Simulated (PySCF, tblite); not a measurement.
# C2H4Cl2O: deprotonation, part 2 of 4

tblite 0.8.0 and PySCF 2.14.0. Atoms count from 0. The steps go on from the part before.

### Step 10. Harmonic vibrations (C2H3Cl2O−, [O-]CC(Cl)Cl): PBE0-D3(BJ)/def2-SVP

Job settings and geometry (Å):

```
{"job": {"xc": "PBE0", "basis": "def2-SVP", "d3": "d3bj", "grid": 2, "kind": "hessian"}, "charge": -1, "multiplicity": 1}
O     -0.759879     1.270560     0.706663
C     -0.736870     0.057407     0.262908
C      0.708327    -0.378572    -0.101315
Cl     0.883475    -2.156675    -0.519877
Cl     1.396810     0.593053    -1.450064
H     -1.341114    -0.206733    -0.678526
H     -1.030492    -0.799371     0.979810
H      1.369729    -0.198709     0.756740
```

Log:

```text
coarse grid: 8368 points
cycle   1  E = -1072.4325444868  dE =  4.951e-01  |g| = 9.686e-01  |ddm| = 2.917e+00
cycle   2  E = -1067.4580456966  dE =  4.974e+00  |g| = 3.568e+00  |ddm| = 8.657e+00
cycle   3  E = -1072.5982841177  dE = -5.140e+00  |g| = 3.528e-01  |ddm| = 8.427e+00
cycle   4  E = -1072.6298700700  dE = -3.159e-02  |g| = 1.784e-01  |ddm| = 7.792e-01
cycle   5  E = -1072.6358002670  dE = -5.930e-03  |g| = 5.998e-02  |ddm| = 2.749e-01
cycle   6  E = -1072.6366589609  dE = -8.587e-04  |g| = 9.286e-03  |ddm| = 7.950e-02
cycle   7  E = -1072.6366773875  dE = -1.843e-05  |g| = 3.661e-03  |ddm| = 1.754e-02
cycle   8  E = -1072.6366804547  dE = -3.067e-06  |g| = 1.374e-03  |ddm| = 7.144e-03
final grid: 73232 points
cycle   9  E = -1072.7544501236  dE = -6.151e-06  |g| = 8.468e-03  |ddm| = 1.924e-02
cycle  10  E = -1072.7544160204  dE =  3.410e-05  |g| = 1.553e-02  |ddm| = 3.567e-02
cycle  11  E = -1072.7544640764  dE = -4.806e-05  |g| = 9.990e-04  |ddm| = 2.568e-02
cycle  12  E = -1072.7544643152  dE = -2.388e-07  |g| = 1.674e-04  |ddm| = 1.710e-03
cycle  13  E = -1072.7544643212  dE = -5.936e-09  |g| = 5.313e-05  |ddm| = 2.078e-04
cycle  14  E = -1072.7544643218  dE = -6.694e-10  |g| = 1.831e-05  |ddm| = 8.576e-05
cycle  15  E = -1072.7544643219  dE = -7.617e-11  |g| = 5.631e-06  |ddm| = 3.382e-05
converged SCF energy = -1072.7544643219

mode    cm-1
  1     150.1
  2     188.8
  3     259.1
  4     348.1
  5     413.2
  6     649.5
  7     662.1
  8     919.9
  9    1034.5
 10    1156.6
 11    1229.3
 12    1268.2
 13    1335.0
 14    1384.7
 15    1498.7
 16    2485.3
 17    2577.8
 18    3150.8
ZPE 123.882  H(298)-E 141.075  G(298)-E 44.485 kJ/mol  S 323.97 J/(mol K)
```

It took 4.6 min on 1 thread of Intel Xeon at 2.50GHz, shared host; peak memory 1.4 GiB.

Zero-point energy 123.88 kJ/mol (xTB gave 117.97).

### Step 11. Single point (C2H3Cl2O−, [O-]CC(Cl)Cl): M06-2X/ma-def2-TZVP

Geometry: PBE0-D3(BJ)/def2-SVP.

The job, as its differences from that of step 10:

```diff
@@ -1,2 +1,2 @@
-{"job": {"xc": "PBE0", "basis": "def2-SVP", "d3": "d3bj", "grid": 2, "kind": "hessian"}, "charge": -1, "multiplicity": 1}
+{"job": {"kind": "sp", "xc": "M06-2X", "basis": "ma-def2-TZVP", "grid": 3}, "charge": -1, "multiplicity": 1}
 O     -0.759879     1.270560     0.706663
```

Log:

```text
coarse grid: 35592 points
cycle   1  E = -1073.4474250760  dE =  5.785e-01  |g| = 9.458e-01  |ddm| = 2.074e+00
cycle   2  E = -1071.1672905163  dE =  2.280e+00  |g| = 2.876e+00  |ddm| = 4.593e+01
cycle   3  E = -1073.5997885106  dE = -2.432e+00  |g| = 3.857e-01  |ddm| = 4.574e+01
cycle   4  E = -1073.6328930910  dE = -3.310e-02  |g| = 2.064e-01  |ddm| = 9.928e-01
cycle   5  E = -1073.6425118742  dE = -9.619e-03  |g| = 3.185e-02  |ddm| = 2.955e-01
cycle   6  E = -1073.6427389141  dE = -2.270e-04  |g| = 1.642e-02  |ddm| = 6.554e-02
cycle   7  E = -1073.6427971840  dE = -5.827e-05  |g| = 2.459e-03  |ddm| = 2.822e-02
cycle   8  E = -1073.6427992828  dE = -2.099e-06  |g| = 1.080e-03  |ddm| = 9.763e-03
final grid: 109504 points
cycle   9  E = -1073.6451262924  dE = -1.162e-05  |g| = 3.530e-03  |ddm| = 2.192e-02
cycle  10  E = -1073.6451259857  dE =  3.067e-07  |g| = 3.704e-03  |ddm| = 7.948e-03
cycle  11  E = -1073.6451282491  dE = -2.263e-06  |g| = 8.274e-04  |ddm| = 4.706e-03
cycle  12  E = -1073.6451283764  dE = -1.273e-07  |g| = 1.389e-04  |ddm| = 1.213e-03
cycle  13  E = -1073.6451283814  dE = -5.073e-09  |g| = 7.271e-05  |ddm| = 4.194e-04
converged SCF energy = -1073.6451283814
```

Run time: 57 s. Hardware: 1 thread of Intel Xeon at 2.50GHz, shared host; peak memory 0.64 GiB.

### Step 12. Single point (C2H4Cl2O): M06-2X/ma-def2-TZVP in methanol

Geometry: PBE0-D3(BJ)/def2-SVP.

Job settings and geometry (Å):

```
{"job": {"kind": "sp", "xc": "M06-2X", "basis": "ma-def2-TZVP", "grid": 3, "solvent": "methanol"}, "charge": 0, "multiplicity": 1}
O     -0.781333     1.294045     0.653013
C     -0.698859    -0.022281     0.220892
C      0.734818    -0.425901    -0.083724
Cl     0.812970    -2.132174    -0.547639
Cl     1.382767     0.628362    -1.376916
H     -0.445263     1.852769    -0.059869
H     -1.311144    -0.235590    -0.677259
H     -1.062070    -0.670668     1.033497
H      1.387887    -0.279150     0.785379
```

Log:

```text
final grid: 119312 points
cycle   1  E = -1074.2416025690  dE = -6.980e-04  |g| = 1.948e-02  |ddm| = 2.649e-01
cycle   2  E = -1074.2416207463  dE = -1.818e-05  |g| = 2.094e-02  |ddm| = 4.913e-02
cycle   3  E = -1074.2417039775  dE = -8.323e-05  |g| = 2.589e-03  |ddm| = 1.522e-02
cycle   4  E = -1074.2417059001  dE = -1.923e-06  |g| = 7.468e-04  |ddm| = 6.433e-03
cycle   5  E = -1074.2417061498  dE = -2.497e-07  |g| = 1.442e-04  |ddm| = 2.906e-03
cycle   6  E = -1074.2417061553  dE = -5.539e-09  |g| = 4.020e-05  |ddm| = 1.966e-04
converged SCF energy = -1074.2417061553
```

It took 53 s on 1 thread of Intel Xeon at 2.50GHz, shared host; peak memory 0.74 GiB.

### Step 13. Single point (C2H3Cl2O−, [O-]CC(Cl)Cl): M06-2X/ma-def2-TZVP in methanol

Geometry: PBE0-D3(BJ)/def2-SVP.

Job settings and geometry (Å):

```
{"job": {"kind": "sp", "xc": "M06-2X", "basis": "ma-def2-TZVP", "grid": 3, "solvent": "methanol"}, "charge": -1, "multiplicity": 1}
O     -0.759879     1.270560     0.706663
C     -0.736870     0.057407     0.262908
C      0.708327    -0.378572    -0.101315
Cl     0.883475    -2.156675    -0.519877
Cl     1.396810     0.593053    -1.450064
H     -1.341114    -0.206733    -0.678526
H     -1.030492    -0.799371     0.979810
H      1.369729    -0.198709     0.756740
```

Log:

```text
final grid: 109504 points
cycle   1  E = -1073.7390080806  dE = -3.213e-03  |g| = 5.847e-02  |ddm| = 8.471e-01
cycle   2  E = -1073.7387694912  dE =  2.386e-04  |g| = 7.752e-02  |ddm| = 1.309e-01
cycle   3  E = -1073.7398720489  dE = -1.103e-03  |g| = 6.026e-03  |ddm| = 7.695e-02
cycle   4  E = -1073.7398855176  dE = -1.347e-05  |g| = 3.762e-03  |ddm| = 2.176e-02
cycle   5  E = -1073.7398900760  dE = -4.558e-06  |g| = 1.314e-03  |ddm| = 1.158e-02
cycle   6  E = -1073.7398905899  dE = -5.139e-07  |g| = 3.242e-04  |ddm| = 2.477e-03
cycle   7  E = -1073.7398906251  dE = -3.515e-08  |g| = 9.950e-05  |ddm| = 5.197e-04
cycle   8  E = -1073.7398906295  dE = -4.408e-09  |g| = 2.820e-05  |ddm| = 2.695e-04
converged SCF energy = -1073.7398906295
```

Wall time 61 s (1 thread of Intel Xeon at 2.50GHz, shared host); peak memory 0.69 GiB.

### Step 14. Single point (C2H4Cl2O): M06-2X/ma-def2-TZVP in acetone

Geometry: PBE0-D3(BJ)/def2-SVP.

Job settings and geometry (Å):

```
{"job": {"kind": "sp", "xc": "M06-2X", "basis": "ma-def2-TZVP", "grid": 3, "solvent": "acetone"}, "charge": 0, "multiplicity": 1}
O     -0.781333     1.294045     0.653013
C     -0.698859    -0.022281     0.220892
C      0.734818    -0.425901    -0.083724
Cl     0.812970    -2.132174    -0.547639
Cl     1.382767     0.628362    -1.376916
H     -0.445263     1.852769    -0.059869
H     -1.311144    -0.235590    -0.677259
H     -1.062070    -0.670668     1.033497
H      1.387887    -0.279150     0.785379
```

Log:

```text
final grid: 119312 points
cycle   1  E = -1074.2413571090  dE = -6.563e-04  |g| = 1.900e-02  |ddm| = 2.571e-01
cycle   2  E = -1074.2413732895  dE = -1.618e-05  |g| = 2.048e-02  |ddm| = 4.640e-02
cycle   3  E = -1074.2414529982  dE = -7.971e-05  |g| = 2.512e-03  |ddm| = 1.485e-02
cycle   4  E = -1074.2414547857  dE = -1.787e-06  |g| = 7.232e-04  |ddm| = 6.049e-03
cycle   5  E = -1074.2414550183  dE = -2.326e-07  |g| = 1.420e-04  |ddm| = 2.711e-03
cycle   6  E = -1074.2414550237  dE = -5.382e-09  |g| = 3.990e-05  |ddm| = 1.914e-04
converged SCF energy = -1074.2414550237
```

Run time: 50 s. Hardware: 1 thread of Intel Xeon at 2.50GHz, shared host; peak memory 0.71 GiB.

### Step 15. Single point (C2H3Cl2O−, [O-]CC(Cl)Cl): M06-2X/ma-def2-TZVP in acetone

Geometry: PBE0-D3(BJ)/def2-SVP.

Job settings and geometry (Å):

```
{"job": {"kind": "sp", "xc": "M06-2X", "basis": "ma-def2-TZVP", "grid": 3, "solvent": "acetone"}, "charge": -1, "multiplicity": 1}
O     -0.759879     1.270560     0.706663
C     -0.736870     0.057407     0.262908
C      0.708327    -0.378572    -0.101315
Cl     0.883475    -2.156675    -0.519877
Cl     1.396810     0.593053    -1.450064
H     -1.341114    -0.206733    -0.678526
H     -1.030492    -0.799371     0.979810
H      1.369729    -0.198709     0.756740
```

Log:

```text
final grid: 109504 points
cycle   1  E = -1073.7370378349  dE = -3.035e-03  |g| = 5.730e-02  |ddm| = 8.336e-01
cycle   2  E = -1073.7367946658  dE =  2.432e-04  |g| = 7.621e-02  |ddm| = 1.260e-01
cycle   3  E = -1073.7378613159  dE = -1.067e-03  |g| = 5.848e-03  |ddm| = 7.643e-02
cycle   4  E = -1073.7378736403  dE = -1.232e-05  |g| = 3.630e-03  |ddm| = 2.063e-02
cycle   5  E = -1073.7378778573  dE = -4.217e-06  |g| = 1.277e-03  |ddm| = 1.106e-02
cycle   6  E = -1073.7378783437  dE = -4.864e-07  |g| = 3.171e-04  |ddm| = 2.427e-03
cycle   7  E = -1073.7378783774  dE = -3.374e-08  |g| = 9.694e-05  |ddm| = 5.100e-04
cycle   8  E = -1073.7378783816  dE = -4.223e-09  |g| = 2.770e-05  |ddm| = 2.653e-04
converged SCF energy = -1073.7378783816
```

Wall time 55 s (1 thread of Intel Xeon at 2.50GHz, shared host); peak memory 0.69 GiB.

### Step 16. Optimising the geometry with GFN2-xTB

This step treats C2H3Cl2O−, `OC[C-](Cl)Cl`.

Job settings and geometry (Å):

```
{"job": {"kind": "relax", "xc": "GFN2-xTB", "basis": "xTB"}, "charge": -1, "multiplicity": 1}
O     -0.765100     1.287900     0.647700
C     -0.709600    -0.013600     0.197900
C      0.752300    -0.433500    -0.080500
Cl     0.810500    -2.117600    -0.568200
Cl     1.379500     0.624500    -1.365600
H     -0.456300     1.851000    -0.068600
H     -1.310700    -0.229800    -0.688300
H     -1.050600    -0.661700     1.038500
```

Log:

```text
step      E/eV     max force
  0    -521.01669    2.434
  1    -521.17918    1.591
  2    -521.25881    0.747
  3    -521.28003    0.405
  4    -521.29000    0.272
  5    -521.29841    0.256
  6    -521.30685    0.313
  7    -521.31298    0.287
  8    -521.31750    0.223
  9    -521.32189    0.217
 10    -521.32566    0.204
 11    -521.32839    0.140
 12    -521.33035    0.122
 13    -521.33242    0.173
 14    -521.33463    0.182
 15    -521.33625    0.120
 16    -521.33724    0.116
 17    -521.33807    0.122
 18    -521.33901    0.163
 19    -521.33988    0.125
 20    -521.34041    0.088
 21    -521.34081    0.094
 22    -521.34113    0.069
 23    -521.34160    0.056
 24    -521.34173    0.040
 25    -521.34181    0.021
 26    -521.34183    0.017
 27    -521.34186    0.014
 28    -521.34187    0.012
 29    -521.34189    0.011
 30    -521.34190    0.010
 31    -521.34191    0.011
 32    -521.34192    0.012
 33    -521.34194    0.015
 34    -521.34196    0.017
 35    -521.34198    0.018
 36    -521.34200    0.014
 37    -521.34202    0.011
 38    -521.34203    0.009
```

Hardware: 1 thread of Intel Xeon at 2.50GHz, shared host.

Along the way: (not every step is listed)

```
step  energy from step 0 (eV)  largest force (eV/Å)
   0                   0.0000                2.4340
   1                  -0.1625                1.5910
   2                  -0.2421                0.7474
   3                  -0.2633                0.4047
   4                  -0.2733                0.2724
   5                  -0.2817                0.2558
   6                  -0.2902                0.3134
   7                  -0.2963                0.2874
   8                  -0.3008                0.2235
  10                  -0.3090                0.2038
  12                  -0.3137                0.1221
  14                  -0.3179                0.1821
  16                  -0.3205                0.1159
  18                  -0.3223                0.1626
  20                  -0.3237                0.0882
  22                  -0.3244                0.0694
  24                  -0.3250                0.0396
  26                  -0.3251                0.0170
  28                  -0.3252                0.0121
  30                  -0.3252                0.0105
  32                  -0.3252                0.0116
  33                  -0.3252                0.0147
  34                  -0.3253                0.0168
  35                  -0.3253                0.0177
  36                  -0.3253                0.0142
  37                  -0.3253                0.0108
  38                  -0.3253                0.0094
```

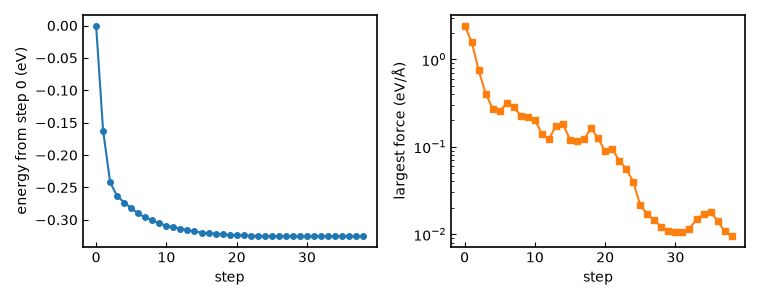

Energy and force, step by step.

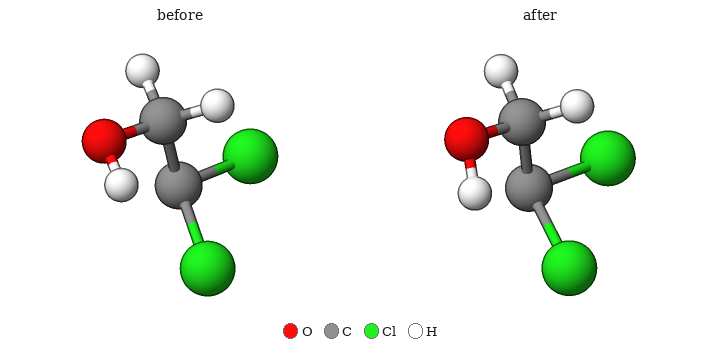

Before and after, at one scale.

Close pairs (by a distance rule), those that changed most:

```
  bond  before (Å)  after (Å)  change (Å)
C2–Cl4       1.779      1.868      +0.089
C2–Cl3       1.754      1.830      +0.076
 O0–C1       1.378      1.416      +0.038
 C1–C2       1.546      1.526      -0.020
 C1–H6       1.092      1.111      +0.018
 C1–H7       1.115      1.097      -0.018
 O0–H5       0.962      0.969      +0.007
```

The end geometry stands in the next job.

### Step 17. Infrared spectrum with GFN2-xTB

Job settings and geometry (Å):

```
{"job": {"kind": "ir", "xc": "GFN2-xTB", "basis": "xTB"}, "charge": -1, "multiplicity": 1}
O     -0.884264     1.304806     0.560440
C     -0.698614    -0.051325     0.196828
C      0.784907    -0.367956     0.028449
Cl     0.805515    -2.096463    -0.572935
Cl     1.279782     0.659692    -1.450782
H     -0.239096     1.789043     0.024215
H     -1.314859    -0.273187    -0.700211
H     -1.083370    -0.657223     1.026861
```

Log:

```text
mode    cm-1     km/mol
  1     122.0      1.62
  2     207.8      3.51
  3     231.3      0.01
  4     356.3      4.70
  5     370.9     16.82
  6     416.0     84.10
  7     534.2     18.72
  8     672.5     19.05
  9     932.4     37.34
 10    1027.7     22.50
 11    1072.5     59.27
 12    1164.5     58.72
 13    1283.5     22.52
 14    1346.4    154.98
 15    1483.1      5.87
 16    2717.4    100.73
 17    2924.1     70.60
 18    3450.4     30.46
ZPE 121.498  H(298)-E 139.872  G(298)-E 41.426 kJ/mol  S 330.19 J/(mol K)
```

The strongest bands and the atoms that carry them (share of the mass-weighted mode):

```
cm⁻¹  km/mol                               atoms
 416    84.1                    H5 74 %, O0 16 %
 932    37.3           C1 30 %, C2 29 %, H7 22 %
1072    59.3           C1 45 %, O0 30 %, H7 15 %
1164    58.7           H7 43 %, H5 30 %, H6 14 %
1346   155.0  H5 33 %, H7 33 %, C1 17 %, H6 10 %
2717   100.7                             H6 93 %
2924    70.6                             H7 93 %
3450    30.5                             H5 94 %
```

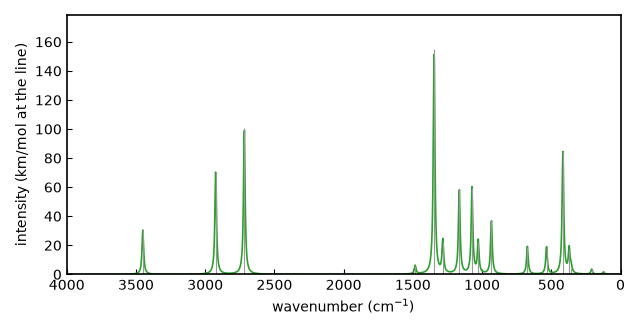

The infrared spectrum from these modes, unscaled. Lines are broadened to a width of 14 cm⁻¹ (Lorentzian).

### Step 18. Geometry optimisation at PBE0-D3(BJ)/def2-SVP

This step treats C₂H₃Cl₂O−, `OC[C-](Cl)Cl`.

The job, as its differences from that of step 17:

```diff
@@ -1,2 +1,2 @@
-{"job": {"kind": "ir", "xc": "GFN2-xTB", "basis": "xTB"}, "charge": -1, "multiplicity": 1}
+{"job": {"xc": "PBE0", "basis": "def2-SVP", "d3": "d3bj", "grid": 1, "kind": "geom"}, "charge": -1, "multiplicity": 1}
 O     -0.884264     1.304806     0.560440
```

Log:

```text
step   0  E = -1072.73591582  max force = 0.015129
step   1  E = -1072.73767506  max force = 0.005146
step   2  E = -1072.73787103  max force = 0.000800
step   3  E = -1072.73788293  max force = 0.000379
optimisation converged
```

Run time: 36 s. Hardware: 1 thread of Intel Xeon at 2.50GHz, shared host.

The steps of the relaxation:

```
step  energy from step 0 (eV)  largest force component (eV/Å)
   0                   0.0000                          0.7780
   1                  -0.0479                          0.2646
   2                  -0.0532                          0.0411
   3                  -0.0535                          0.0195
```

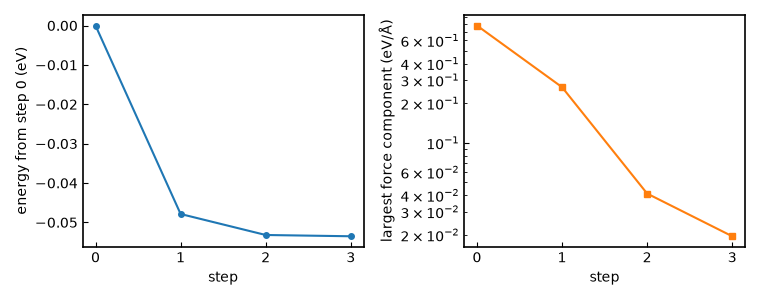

Energy and largest force along the relaxation.

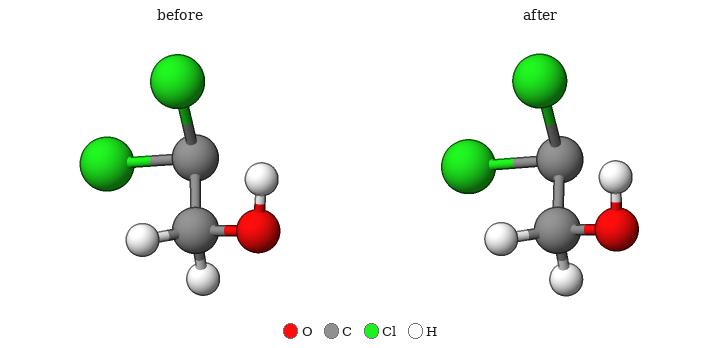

Before and after, at one scale.

Distances of close pairs at the start and the end, largest changes first:

```
  bond  before (Å)  after (Å)  change (Å)
C2–Cl4       1.868      1.960      +0.092
C2–Cl3       1.830      1.868      +0.037
 O0–C1       1.416      1.407      -0.010
 C1–H7       1.097      1.106      +0.009
 C1–H6       1.111      1.119      +0.008
 O0–H5       0.969      0.971      +0.002
 C1–C2       1.526      1.526      +0.000
```

The final coordinates are the input of the step that follows.

```
                         at the end point                value
  point group (found at 0.08 Å tolerance)                   C1
rotational constants (GHz, main isotopes)  3.850, 2.350, 1.527
```

### Step 19. Harmonic vibrations (C2H3Cl2O−, OC[C-](Cl)Cl): PBE0-D3(BJ)/def2-SVP

Job settings and geometry (Å):

```
{"job": {"xc": "PBE0", "basis": "def2-SVP", "d3": "d3bj", "grid": 2, "kind": "hessian"}, "charge": -1, "multiplicity": 1}
O     -0.885394     1.327818     0.494707
C     -0.687333    -0.035878     0.212779
C      0.800314    -0.363419     0.116976
Cl     0.787665    -2.117395    -0.524656
Cl     1.281815     0.707032    -1.452388
H     -0.252079     1.759881    -0.100893
H     -1.268119    -0.344131    -0.692145
H     -1.079926    -0.626606     1.061833
```

Log:

```text
coarse grid: 8368 points
cycle   1  E = -1072.5364406998  dE =  2.591e-01  |g| = 6.355e-01  |ddm| = 2.954e+00
cycle   2  E = -1072.4861277332  dE =  5.031e-02  |g| = 8.311e-01  |ddm| = 1.339e+00
cycle   3  E = -1072.6174628006  dE = -1.313e-01  |g| = 9.977e-02  |ddm| = 7.712e-01
cycle   4  E = -1072.6197887301  dE = -2.326e-03  |g| = 2.886e-02  |ddm| = 1.966e-01
cycle   5  E = -1072.6199618448  dE = -1.731e-04  |g| = 1.469e-02  |ddm| = 5.253e-02
cycle   6  E = -1072.6200182760  dE = -5.643e-05  |g| = 2.085e-03  |ddm| = 2.215e-02
cycle   7  E = -1072.6200194931  dE = -1.217e-06  |g| = 3.888e-04  |ddm| = 3.487e-03
final grid: 73232 points
cycle   8  E = -1072.7378621067  dE = -1.491e-05  |g| = 7.226e-03  |ddm| = 1.835e-02
cycle   9  E = -1072.7378510576  dE =  1.105e-05  |g| = 1.034e-02  |ddm| = 1.681e-02
cycle  10  E = -1072.7378730186  dE = -2.196e-05  |g| = 8.011e-04  |ddm| = 9.553e-03
cycle  11  E = -1072.7378731703  dE = -1.517e-07  |g| = 2.117e-04  |ddm| = 1.170e-03
cycle  12  E = -1072.7378731814  dE = -1.109e-08  |g| = 6.499e-05  |ddm| = 3.512e-04
cycle  13  E = -1072.7378731825  dE = -1.065e-09  |g| = 1.525e-05  |ddm| = 1.158e-04
cycle  14  E = -1072.7378731825  dE = -5.866e-11  |g| = 4.428e-06  |ddm| = 2.654e-05
converged SCF energy = -1072.7378731825

mode    cm-1
  1     180.3
  2     220.4
  3     238.6
  4     362.8
  5     370.5
  6     455.2
  7     495.0
  8     658.8
  9     965.8
 10    1061.0
 11    1115.8
 12    1200.2
 13    1320.4
 14    1433.1
 15    1466.2
 16    2878.1
 17    3047.5
 18    3738.3
ZPE 126.851  H(298)-E 144.808  G(298)-E 47.391 kJ/mol  S 326.74 J/(mol K)
```

Run time: 4.5 min. Hardware: 1 thread of Intel Xeon at 2.50GHz, shared host; peak memory 1.4 GiB.

Zero-point energy 126.85 kJ/mol (xTB gave 121.50).

### Step 20. Single point (C₂H₃Cl₂O−, OC[C-](Cl)Cl): M06-2X/ma-def2-TZVP

Geometry: PBE0-D3(BJ)/def2-SVP.

The job, as its differences from that of step 19:

```diff
@@ -1,2 +1,2 @@
-{"job": {"xc": "PBE0", "basis": "def2-SVP", "d3": "d3bj", "grid": 2, "kind": "hessian"}, "charge": -1, "multiplicity": 1}
+{"job": {"kind": "sp", "xc": "M06-2X", "basis": "ma-def2-TZVP", "grid": 3}, "charge": -1, "multiplicity": 1}
 O     -0.885394     1.327818     0.494707
```

Log:

```text
coarse grid: 35592 points
cycle   1  E = -1073.5396148087  dE =  3.373e-01  |g| = 6.269e-01  |ddm| = 2.194e+00
cycle   2  E = -1073.5247960027  dE =  1.482e-02  |g| = 7.506e-01  |ddm| = 1.346e+00
cycle   3  E = -1073.6265033456  dE = -1.017e-01  |g| = 7.711e-02  |ddm| = 6.340e-01
cycle   4  E = -1073.6278820394  dE = -1.379e-03  |g| = 3.854e-02  |ddm| = 2.188e-01
cycle   5  E = -1073.6282835452  dE = -4.015e-04  |g| = 1.085e-02  |ddm| = 5.407e-02
cycle   6  E = -1073.6283253071  dE = -4.176e-05  |g| = 5.676e-03  |ddm| = 2.537e-02
cycle   7  E = -1073.6283382016  dE = -1.289e-05  |g| = 1.176e-03  |ddm| = 1.457e-02
cycle   8  E = -1073.6283400370  dE = -1.835e-06  |g| = 6.479e-04  |ddm| = 6.874e-03
final grid: 109504 points
cycle   9  E = -1073.6303256207  dE = -9.936e-06  |g| = 3.943e-03  |ddm| = 2.233e-02
cycle  10  E = -1073.6303255777  dE =  4.296e-08  |g| = 3.675e-03  |ddm| = 7.433e-03
cycle  11  E = -1073.6303282267  dE = -2.649e-06  |g| = 7.011e-04  |ddm| = 4.130e-03
cycle  12  E = -1073.6303283605  dE = -1.338e-07  |g| = 1.310e-04  |ddm| = 9.247e-04
cycle  13  E = -1073.6303283687  dE = -8.162e-09  |g| = 5.717e-05  |ddm| = 4.110e-04
converged SCF energy = -1073.6303283687
```

Wall time 58 s (1 thread of Intel Xeon at 2.50GHz, shared host); peak memory 0.68 GiB.

[end of part 2 of 4]
